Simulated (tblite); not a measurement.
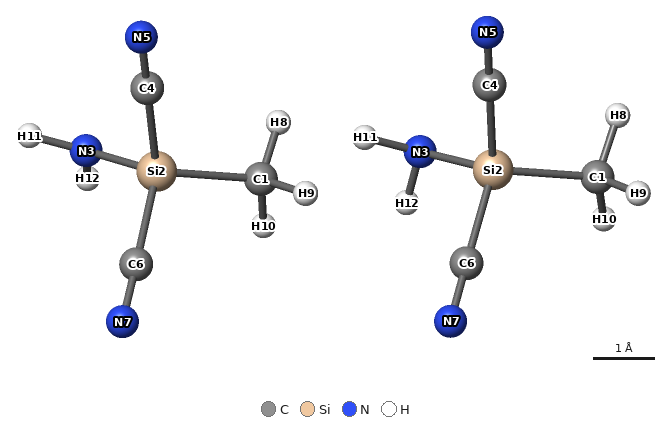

Two geometries of C3H5N3Si, drawn at one scale. One is the start of a relaxation, the other its converged end. The picture is a ball-and-stick view, seen at a tilt.

The calculation used GFN2-xTB geometry optimisation, gas phase (tblite). 

> Which geometry has the lower energy?

The left one is the relaxed one. Over 64 geometry steps the energy falls by 0.392 eV. The largest move after the best rigid fit is that of H12, 0.54 Å. By element the largest moves are H 0.54 Å, N 0.30 Å, C 0.23 Å, Si 0.05 Å. Near-neighbour distances that change, for instance: N3–H11 1.070 → 1.007 Å, Si2–C6 1.818 → 1.880 Å, Si2–N3 1.762 → 1.715 Å, N3–H12 1.052 → 1.006 Å. Bond angles that change, for instance: Si2–N3–H11 107.8° → 121.0°, C4–Si2–C6 110.7° → 103.2°, Si2–N3–H12 113.6° → 120.9°. Cost: 0.36 s on 1 thread of Arm Neoverse V1, on a shared host.
